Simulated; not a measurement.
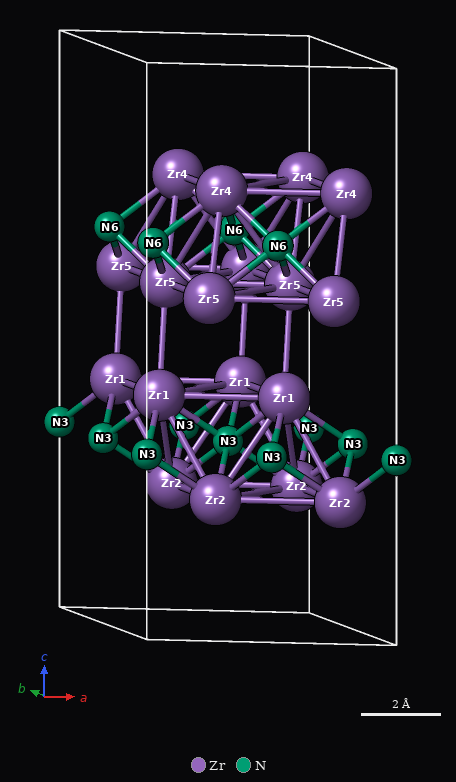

The input geometry (ball-and-stick view of the 2 × 2 repeat of the cell, with the vacuum cut short, seen slightly off an axis; atoms are numbered from 1 in the order of the input). An atom can appear more than once, as a periodic image.

**Zr₂N: geometry relaxation (part 1 of 2)**

System: Zr₂N (slab, 6 atoms in the cell).
Method: DFT PBE+D3(BJ), scalar-relativistic, plane waves, PAW, no spin polarisation.

The input holds or restrains some coordinates. Forces given for the steps count only the free coordinates. Figures and captions count atoms from 1; the log counts them from 0 in places.

Input file:
```yaml
crystal:
  lattice:
    - [3.2172303419, 0.0, 0.0]
    - [-1.608615171, 2.7862032059, 0.0]
    - [0.0, 0.0, 22.4911024946]
  atoms:
    - { symbol: Zr, position: [0.3333333333, 0.6666666667, 0.3117141546] }
    - { symbol: Zr, position: [0.6666666667, 0.3333333333, 0.2000791202] }
    - { symbol: "N", position: [0.0, 0.0, 0.2555221473] }
    - { symbol: Zr, position: [0.8333333333, 0.6666666667, 0.5465490761] }
    - { symbol: Zr, position: [0.5, 1.0, 0.4349136282] }
    - { symbol: "N", position: [1.1666666667, 1.3333333333, 0.4911084811] }
basis:
  ecutwfc: 420
kpoints:
  mp_grid: { grid: [12, 12, 1] }
hamiltonian:
  xc: pbe
  dispersion: d3bj
scf:
  occupations: { method: gaussian, width: 0.1 }
output:
  forces: true
  eigenvalues: true
relax:
  adjacent_minimum: "off"
  f_tol: 0.003
  max_steps: 20
  constraints: [{ site: 1 }, { sites: [0, 2, 3, 4, 5], fix: xy }]
efield:
  axis: 3
  dipole_correction: true
  ramp_width: 0.04
```

Command:
```bash
dft run input.yaml --threads 1 --pin off --max-ram 3072MiB --backend cpu --events-out ev --progress --plain --runs-dir out
```

The program's output:
```
Engine: dft, aarch64-unknown-linux-gnu
Pseudopotentials: kind: paw
Pseudopotential: Zr, paw, valence charge 12, recommended cutoff 420 eV (normal), Zr.paw
Pseudopotential: N, paw, valence charge 5, recommended cutoff 420 eV (normal), N.paw
Functional definition: PBE
  parameter kappa = 0.804
  parameter beta = 0.06672455060314922
  exchange = pbe_x(kappa = kappa, mu = beta*pi^2/3)
  correlation = pbe_c(beta = beta)
Crystal: 6 atoms, lattice volume = 201.607 Å³
Basis set: ecut = 420 eV, 3987 PW (Γ), exchange–correlation on 48×48×320 points (8 copies of the dense FFT grid, shifted against one another)
Bands: 35, of which v1, the nominal top of the filled ones, is band 29 counted from 1 (28 counted from 0)
Symmetry: 2 space group operations
Space group: Cm (ITA 8), of the structure as read, at distance tolerance 5.9e-5 Å
k-points: 43 of 144 (time reversal used)
Non-local potential: Zr, projectors of the file, l = 0: 3, l = 1: 2, l = 2: 2, l = 3: 2
Non-local potential: N, projectors of the file, l = 0: 2, l = 1: 2, l = 2: 1
PAW form: soft (Blöchl's): semilocal exchange-correlation on the pseudo side does not see the compensation charge
PAW one-centre angular grid: Zr, 590 points (default); XC on 64 Gauss nodes
PAW one-centre angular grid: N, 110 points (default); XC on 64 Gauss nodes
Initial density: superposition of atomic densities (neutral atoms: chi_scale 0, normalization atom), corrected by the library's trained network
Initial wavefunctions: pseudopotential atomic-orbital guess
Functional: x = pbe(κ = 0.804, μ = 0.2195149727645171), c = pbe(β = 0.06672455060314922)
SCF iter   1: F=—  HF=-17510.283368 eV  |F-HF|=—  |Δ(HF+E_count)|=         —  Δρ=8.42e-3  dr2=1.46e0  ethr=1.77e-3  p=-0.002 e·Å  D=-1.59e-3 V/Å  ΔV_dip=0.04 eV  dr2_dipole=4.51e-2  V_vac-E_F(+/−)=4.88/4.84 eV  ⟨swp⟩=6.9  Hψ=6862  notcnv=0
efield: sawtooth ramp at fractional position 0.8533 (placed from the atoms, in the widest stretch of the axis that holds none; the zero of the levels goes with the place), width 0.0400; the density the first Hamiltonian is built on has a dipole p = -0.002 e·Å; the dipole correction subtracts the counter field D = -1.59e-3 V/Å, which shifts the + side's vacuum level by +0.04 eV against the − side's; the planar-averaged density in the ramp window peaks in size at 1.1e-4 e/Å³
preconditioner: auto → LDOS  [metal: Δε(μ)=0.009 eV  Ē_g=6.613 eV  σ=0.100 eV  W_gap=0.05  n_scr=14 (ndim 8)  ℏωp=13.3 eV  f_vac=0.464  D(μ)=6.70/eV (n_scr^D=58)  β→1.0]
SCF iter   2: F=—  HF=-17510.245962 eV  |F-HF|=—  |Δ(HF+E_count)|=   3.74e-2  Δρ=4.78e-3  dr2=8.57e-2  ethr=1.77e-3  p=-0.002 e·Å  D=-2.07e-3 V/Å  ΔV_dip=0.05 eV  dr2_dipole=7.90e-4  V_vac-E_F(+/−)=4.56/4.52 eV  ⟨swp⟩=2.1  Hψ=2392  notcnv=0  defer=20
SCF iter   3: F=—  HF=-17510.240696 eV  |F-HF|=—  |Δ(HF+E_count)|=   5.27e-3  Δρ=1.69e-3  dr2=8.22e-3  ethr=1.48e-4  p=-0.001 e·Å  D=-8.95e-4 V/Å  ΔV_dip=0.02 eV  dr2_dipole=7.96e-4  V_vac-E_F(+/−)=4.51/4.49 eV  ⟨swp⟩=2.0  Hψ=2260  notcnv=0  defer=23
SCF iter   4: F=—  HF=-17510.239981 eV  |F-HF|=—  |Δ(HF+E_count)|=   7.14e-4  Δρ=3.81e-4  dr2=3.17e-4  ethr=1.42e-5  p=-0.001 e·Å  D=-4.51e-4 V/Å  ΔV_dip=0.01 eV  dr2_dipole=4.28e-5  V_vac-E_F(+/−)=4.48/4.47 eV  ⟨swp⟩=2.3  Hψ=1973  notcnv=0  defer=23
SCF iter   5: F=—  HF=-17510.240187 eV  |F-HF|=—  |Δ(HF+E_count)|=   2.05e-4  Δρ=1.70e-4  dr2=1.24e-4  ethr=5.46e-7  p=0.000 e·Å  D=6.42e-5 V/Å  ΔV_dip=-0.00 eV  dr2_dipole=1.26e-6  V_vac-E_F(+/−)=4.46/4.46 eV  ⟨swp⟩=3.7  Hψ=3234  notcnv=0  defer=23
SCF iter   6: F=—  HF=-17510.240052 eV  |F-HF|=—  |Δ(HF+E_count)|=   1.34e-4  Δρ=5.62e-5  dr2=1.29e-5  ethr=2.14e-7  p=0.000 e·Å  D=2.39e-4 V/Å  ΔV_dip=-0.01 eV  dr2_dipole=1.42e-6  V_vac-E_F(+/−)=4.45/4.46 eV  ⟨swp⟩=2.7  Hψ=2553  notcnv=0  defer=21
SCF iter   7: F=—  HF=-17510.240057 eV  |F-HF|=—  |Δ(HF+E_count)|=   4.88e-6  Δρ=1.32e-5  dr2=8.19e-7  ethr=2.22e-8  p=0.000 e·Å  D=3.41e-4 V/Å  ΔV_dip=-0.01 eV  dr2_dipole=1.05e-7  V_vac-E_F(+/−)=4.45/4.46 eV  ⟨swp⟩=2.0  Hψ=1931  notcnv=0  defer=21
SCF iter   8: F=-17510.240058 eV  HF=-17510.240058 eV  |F-HF|=1.73e-7  |Δ(HF+E_count)|=   6.10e-7  Δρ=4.63e-6  dr2=1.93e-7  ethr=3.88e-10  p=0.000 e·Å  D=3.91e-4 V/Å  ΔV_dip=-0.01 eV  dr2_dipole=3.99e-8  V_vac-E_F(+/−)=4.45/4.46 eV  ⟨swp⟩=11.9  Hψ=7335  notcnv=0
SCF 1 converged in 8 iterations: F = -17510.240058 eV  dr2 = 1.93e-7
  greatest PAW one-centre occupation: 0.996 electrons in one spin orbital (limit 2), on the Zr atom at site 1 (counted from 0), in its partial waves of l = 0
relax step   1: F+E_penalty+E_count = -17510.24005776 eV  Δ(F+E_penalty+E_count) = +0.000e0 eV  max|allowed force component| = 1.574e-1 eV/Å  Δτ_max = 0.0000 Å  (8 SCF iters, dr2 threshold 2.25e-7 eV, accepted)
Initial density: handed on by an earlier stage of this run
Initial wavefunctions: those handed on with the density
SCF iter   1: F=—  HF=-17510.419344 eV  |F-HF|=—  |Δ(HF+E_count)|=         —  Δρ=1.50e-2  dr2=9.23e0  ethr=3.10e-3  p=0.000 e·Å  D=3.91e-4 V/Å  ΔV_dip=-0.01 eV  dr2_dipole=2.39e0  V_vac-E_F(+/−)=4.43/4.44 eV  ⟨swp⟩=5.8  Hψ=4352  notcnv=0  defer=11
efield: sawtooth ramp at fractional position 0.8533 (handed on by an earlier solve), width 0.0400; the density the first Hamiltonian is built on has a dipole p = 0.000 e·Å; the dipole correction subtracts the counter field D = 3.91e-4 V/Å, which shifts the + side's vacuum level by -0.01 eV against the − side's; the planar-averaged density in the ramp window peaks in size at 3.3e-6 e/Å³
preconditioner: auto → LDOS  [metal: Δε(μ)=0.007 eV  Ē_g=6.525 eV  σ=0.100 eV  W_gap=0.04  n_scr=14 (ndim 8)  ℏωp=13.3 eV  f_vac=0.451  D(μ)=6.21/eV (n_scr^D=46)  β→1.0]
SCF iter   2: F=—  HF=-17510.219554 eV  |F-HF|=—  |Δ(HF+E_count)|=   2.00e-1  Δρ=4.48e-3  dr2=4.21e-1  ethr=3.10e-3  p=-0.003 e·Å  D=-2.97e-3 V/Å  ΔV_dip=0.07 eV  dr2_dipole=1.58e-1  V_vac-E_F(+/−)=4.48/4.42 eV  ⟨swp⟩=2.0  Hψ=2047  notcnv=0  defer=15
SCF iter   3: F=—  HF=-17510.207740 eV  |F-HF|=—  |Δ(HF+E_count)|=   1.18e-2  Δρ=1.33e-3  dr2=1.24e-2  ethr=7.26e-4  p=-0.001 e·Å  D=-1.16e-3 V/Å  ΔV_dip=0.03 eV  dr2_dipole=2.12e-3  V_vac-E_F(+/−)=4.48/4.45 eV  ⟨swp⟩=2.0  Hψ=1925  notcnv=0  defer=22
SCF iter   4: F=—  HF=-17510.205578 eV  |F-HF|=—  |Δ(HF+E_count)|=   2.16e-3  Δρ=4.67e-4  dr2=6.96e-4  ethr=2.14e-5  p=-0.001 e·Å  D=-6.61e-4 V/Å  ΔV_dip=0.01 eV  dr2_dipole=2.02e-5  V_vac-E_F(+/−)=4.46/4.45 eV  ⟨swp⟩=2.3  Hψ=2239  notcnv=0  defer=22
SCF iter   5: F=—  HF=-17510.205422 eV  |F-HF|=—  |Δ(HF+E_count)|=   1.56e-4  Δρ=1.86e-4  dr2=1.39e-4  ethr=1.20e-6  p=-0.000 e·Å  D=-3.10e-4 V/Å  ΔV_dip=0.01 eV  dr2_dipole=3.68e-5  V_vac-E_F(+/−)=4.46/4.45 eV  ⟨swp⟩=3.0  Hψ=2565  notcnv=0  defer=22
SCF iter   6: F=—  HF=-17510.205432 eV  |F-HF|=—  |Δ(HF+E_count)|=   9.47e-6  Δρ=6.29e-5  dr2=2.60e-5  ethr=2.40e-7  p=-0.000 e·Å  D=-3.76e-5 V/Å  ΔV_dip=0.00 eV  dr2_dipole=5.90e-6  V_vac-E_F(+/−)=4.45/4.45 eV  ⟨swp⟩=2.0  Hψ=1885  notcnv=0  defer=22
SCF iter   7: F=—  HF=-17510.205437 eV  |F-HF|=—  |Δ(HF+E_count)|=   5.24e-6  Δρ=2.16e-5  dr2=4.01e-6  ethr=4.48e-8  p=0.000 e·Å  D=1.86e-4 V/Å  ΔV_dip=-0.00 eV  dr2_dipole=6.70e-7  V_vac-E_F(+/−)=4.45/4.45 eV  ⟨swp⟩=2.0  Hψ=1951  notcnv=0  defer=22
SCF iter   8: F=-17510.205438 eV  HF=-17510.205438 eV  |F-HF|=1.19e-7  |Δ(HF+E_count)|=   1.31e-6  Δρ=6.40e-6  dr2=3.49e-7  ethr=2.67e-9  p=0.000 e·Å  D=3.14e-4 V/Å  ΔV_dip=-0.01 eV  dr2_dipole=7.44e-8  V_vac-E_F(+/−)=4.44/4.45 eV  ⟨swp⟩=10.8  Hψ=6382  notcnv=0
SCF 2 converged in 8 iterations: F = -17510.205438 eV  dr2 = 3.49e-7
relax step   2: F+E_penalty+E_count = -17510.20543831 eV  Δ(F+E_penalty+E_count) = +3.462e-2 eV  max|allowed force component| = 5.440e-1 eV/Å  Δτ_max = 0.1726 Å  (8 SCF iters, dr2 threshold 1.55e-6 eV, rejected (line search))
SCF iter   1: F=—  HF=-17510.385016 eV  |F-HF|=—  |Δ(HF+E_count)|=         —  Δρ=1.22e-2  dr2=5.84e0  ethr=3.10e-3  p=0.000 e·Å  D=3.14e-4 V/Å  ΔV_dip=-0.01 eV  dr2_dipole=1.40e0  V_vac-E_F(+/−)=4.45/4.46 eV  ⟨swp⟩=4.8  Hψ=4210  notcnv=0  defer=6
efield: sawtooth ramp at fractional position 0.8533 (handed on by an earlier solve), width 0.0400; the density the first Hamiltonian is built on has a dipole p = 0.000 e·Å; the dipole correction subtracts the counter field D = 3.14e-4 V/Å, which shifts the + side's vacuum level by -0.01 eV against the − side's; the planar-averaged density in the ramp window peaks in size at 3.9e-6 e/Å³
preconditioner: auto → LDOS  [metal: Δε(μ)=0.025 eV  Ē_g=6.558 eV  σ=0.100 eV  W_gap=0.14  n_scr=14 (ndim 8)  ℏωp=13.3 eV  f_vac=0.461  D(μ)=6.98/eV (n_scr^D=58)  β→1.0]
SCF iter   2: F=—  HF=-17510.253310 eV  |F-HF|=—  |Δ(HF+E_count)|=   1.32e-1  Δρ=3.91e-3  dr2=1.80e-1  ethr=3.10e-3  p=0.003 e·Å  D=2.43e-3 V/Å  ΔV_dip=-0.05 eV  dr2_dipole=7.65e-2  V_vac-E_F(+/−)=4.43/4.49 eV  ⟨swp⟩=1.6  Hψ=1888  notcnv=0  defer=15
SCF iter   3: F=—  HF=-17510.245455 eV  |F-HF|=—  |Δ(HF+E_count)|=   7.85e-3  Δρ=2.11e-3  dr2=3.45e-2  ethr=3.11e-4  p=0.002 e·Å  D=1.78e-3 V/Å  ΔV_dip=-0.04 eV  dr2_dipole=7.28e-3  V_vac-E_F(+/−)=4.42/4.46 eV  ⟨swp⟩=2.1  Hψ=2212  notcnv=0  defer=26
SCF iter   4: F=—  HF=-17510.243198 eV  |F-HF|=—  |Δ(HF+E_count)|=   2.26e-3  Δρ=5.27e-4  dr2=1.16e-3  ethr=5.95e-5  p=0.001 e·Å  D=1.20e-3 V/Å  ΔV_dip=-0.03 eV  dr2_dipole=1.08e-4  V_vac-E_F(+/−)=4.43/4.46 eV  ⟨swp⟩=2.0  Hψ=1934  notcnv=0  defer=26
SCF iter   5: F=—  HF=-17510.243049 eV  |F-HF|=—  |Δ(HF+E_count)|=   1.49e-4  Δρ=1.79e-4  dr2=1.01e-4  ethr=1.99e-6  p=0.001 e·Å  D=9.98e-4 V/Å  ΔV_dip=-0.02 eV  dr2_dipole=9.78e-6  V_vac-E_F(+/−)=4.44/4.46 eV  ⟨swp⟩=3.0  Hψ=2315  notcnv=0  defer=26
SCF iter   6: F=—  HF=-17510.243062 eV  |F-HF|=—  |Δ(HF+E_count)|=   1.27e-5  Δρ=5.48e-5  dr2=2.37e-5  ethr=1.74e-7  p=0.001 e·Å  D=7.51e-4 V/Å  ΔV_dip=-0.02 eV  dr2_dipole=7.31e-6  V_vac-E_F(+/−)=4.44/4.46 eV  ⟨swp⟩=2.0  Hψ=2037  notcnv=0  defer=26
SCF iter   7: F=—  HF=-17510.242944 eV  |F-HF|=—  |Δ(HF+E_count)|=   1.18e-4  Δρ=1.46e-5  dr2=9.36e-7  ethr=4.08e-8  p=0.001 e·Å  D=5.25e-4 V/Å  ΔV_dip=-0.01 eV  dr2_dipole=3.41e-9  V_vac-E_F(+/−)=4.45/4.46 eV  ⟨swp⟩=2.0  Hψ=1856  notcnv=0  defer=26
SCF iter   8: F=—  HF=-17510.242945 eV  |F-HF|=—  |Δ(HF+E_count)|=   7.77e-7  Δρ=6.69e-6  dr2=2.01e-7  ethr=1.72e-10  p=0.000 e·Å  D=4.43e-4 V/Å  ΔV_dip=-0.01 eV  dr2_dipole=1.11e-10  V_vac-E_F(+/−)=4.45/4.46 eV  ⟨swp⟩=12.0  Hψ=7748  notcnv=0
iter 9 did not close the SCF: its close was put off until two iterations running show no level that it waits for move by more than its bar (scf_convergence_deferred on its scf_iter line)
SCF iter   9: F=-17510.242945 eV  HF=-17510.242945 eV  |F-HF|=3.24e-8  |Δ(HF+E_count)|=   6.78e-8  Δρ=2.00e-6  dr2=3.60e-8  ethr=1.72e-10  p=0.000 e·Å  D=4.11e-4 V/Å  ΔV_dip=-0.01 eV  dr2_dipole=2.65e-9  V_vac-E_F(+/−)=4.45/4.46 eV  ⟨swp⟩=4.9  Hψ=4953  notcnv=0
SCF iter  10: F=-17510.242945 eV  HF=-17510.242945 eV  |F-HF|=5.54e-9  |Δ(HF+E_count)|=  5.71e-10  Δρ=7.77e-7  dr2=5.50e-9  ethr=6.20e-11  p=0.000 e·Å  D=4.03e-4 V/Å  ΔV_dip=-0.01 eV  dr2_dipole=7.35e-10  V_vac-E_F(+/−)=4.45/4.46 eV  ⟨swp⟩=2.2  Hψ=4972  notcnv=0
SCF 3 converged in 10 iterations: F = -17510.242945 eV  dr2 = 5.50e-9
relax step   3: F+E_penalty+E_count = -17510.24294480 eV  Δ(F+E_penalty+E_count) = -2.887e-3 eV  max|allowed force component| = 3.688e-2 eV/Å  Δτ_max = 0.0326 Å  (10 SCF iters, dr2 threshold 1.00e-7 eV, accepted)
SCF iter   1: F=—  HF=-17510.243475 eV  |F-HF|=—  |Δ(HF+E_count)|=         —  Δρ=5.74e-4  dr2=1.19e-2  ethr=2.48e-4  p=0.000 e·Å  D=4.03e-4 V/Å  ΔV_dip=-0.01 eV  dr2_dipole=3.55e-3  V_vac-E_F(+/−)=4.45/4.46 eV  ⟨swp⟩=1.6  Hψ=2254  notcnv=0  defer=2
efield: sawtooth ramp at fractional position 0.8533 (handed on by an earlier solve), width 0.0400; the density the first Hamiltonian is built on has a dipole p = 0.000 e·Å; the dipole correction subtracts the counter field D = 4.03e-4 V/Å, which shifts the + side's vacuum level by -0.01 eV against the − side's; the planar-averaged density in the ramp window peaks in size at 3.4e-6 e/Å³
preconditioner: auto → LDOS  [metal: Δε(μ)=0.009 eV  Ē_g=6.503 eV  σ=0.100 eV  W_gap=0.05  n_scr=14 (ndim 8)  ℏωp=13.3 eV  f_vac=0.459  D(μ)=5.98/eV (n_scr^D=34)  β→1.0]
SCF iter   2: F=—  HF=-17510.243247 eV  |F-HF|=—  |Δ(HF+E_count)|=   2.28e-4  Δρ=2.51e-4  dr2=8.55e-4  ethr=2.04e-5  p=0.000 e·Å  D=3.19e-4 V/Å  ΔV_dip=-0.01 eV  dr2_dipole=1.85e-4  V_vac-E_F(+/−)=4.45/4.46 eV  ⟨swp⟩=1.0  Hψ=1849  notcnv=0  defer=2
SCF iter   3: F=—  HF=-17510.243211 eV  |F-HF|=—  |Δ(HF+E_count)|=   3.59e-5  Δρ=9.68e-5  dr2=8.75e-5  ethr=1.47e-6  p=0.000 e·Å  D=2.62e-4 V/Å  ΔV_dip=-0.01 eV  dr2_dipole=2.26e-5  V_vac-E_F(+/−)=4.45/4.46 eV  ⟨swp⟩=2.0  Hψ=1938  notcnv=0  defer=2
SCF iter   4: F=—  HF=-17510.243215 eV  |F-HF|=—  |Δ(HF+E_count)|=   3.78e-6  Δρ=2.67e-5  dr2=2.49e-6  ethr=1.51e-7  p=0.000 e·Å  D=2.71e-4 V/Å  ΔV_dip=-0.01 eV  dr2_dipole=5.76e-7  V_vac-E_F(+/−)=4.45/4.46 eV  ⟨swp⟩=2.0  Hψ=1993  notcnv=0  defer=2
SCF iter   5: F=—  HF=-17510.243083 eV  |F-HF|=—  |Δ(HF+E_count)|=   1.32e-4  Δρ=9.45e-6  dr2=2.99e-7  ethr=4.29e-9  p=0.000 e·Å  D=2.68e-4 V/Å  ΔV_dip=-0.01 eV  dr2_dipole=9.04e-8  V_vac-E_F(+/−)=4.45/4.46 eV  ⟨swp⟩=3.0  Hψ=2381  notcnv=0  defer=2
SCF iter   6: F=-17510.243083 eV  HF=-17510.243083 eV  |F-HF|=1.03e-9  |Δ(HF+E_count)|=   1.19e-7  Δρ=2.83e-6  dr2=4.31e-8  ethr=1.47e-10  p=0.000 e·Å  D=2.70e-4 V/Å  ΔV_dip=-0.01 eV  dr2_dipole=1.09e-8  V_vac-E_F(+/−)=4.45/4.46 eV  ⟨swp⟩=8.9  Hψ=6605  notcnv=0
SCF 4 converged in 6 iterations: F = -17510.243083 eV  dr2 = 4.31e-8
relax step   4: F+E_penalty+E_count = -17510.24308348 eV  Δ(F+E_penalty+E_count) = -1.387e-4 eV  max|allowed force component| = 1.419e-2 eV/Å  Δτ_max = 0.0076 Å  (6 SCF iters, dr2 threshold 8.50e-8 eV, accepted)
```

Run time: the PBE+D3(BJ) relaxation behind this (6 atoms in its input) needed 2.7 min of wall time on one thread of Arm Neoverse V1, with a peak memory of 0.54 GiB. The host was shared, and the program was a development build.
